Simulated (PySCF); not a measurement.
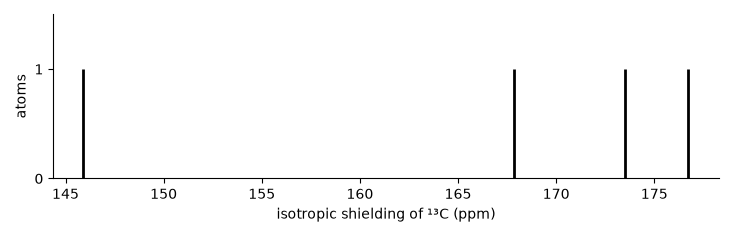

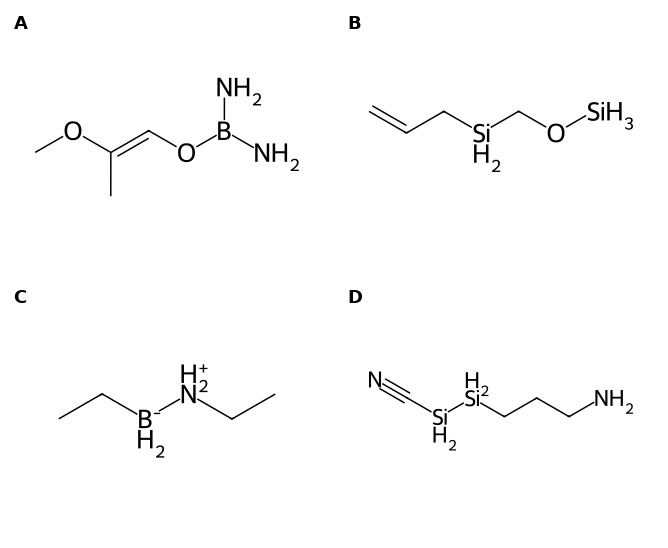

The sticks are computed shieldings of one of the molecules, for one fixed geometry (GFN2-xTB) with near-equal lines merged to their mean. Low shielding means a high chemical shift. Method: GIAO PBE0/pcSseg-1 NMR shielding, non-relativistic, gas phase (PySCF 2.14.0).

**Which molecule gives this pattern?**

C, `CC[BH2-][NH2+]CC`. Its 4 C atoms give lines at 145.9, 167.8, 173.5, 176.7 ppm.

The geometry is semi-empirical. Around B, Si such bond lengths and angles can be off by a tenth of an ångström or more and by several degrees, and values that hang on the shape move with them.

Cost: 4 timed runs behind this (PBE0/pcSseg-1 NMR shielding; inputs of 19 to 20 atoms) needed 46 s to 1.7 min of wall time each, on one thread of Arm Neoverse N1. The hosts were shared with other jobs.
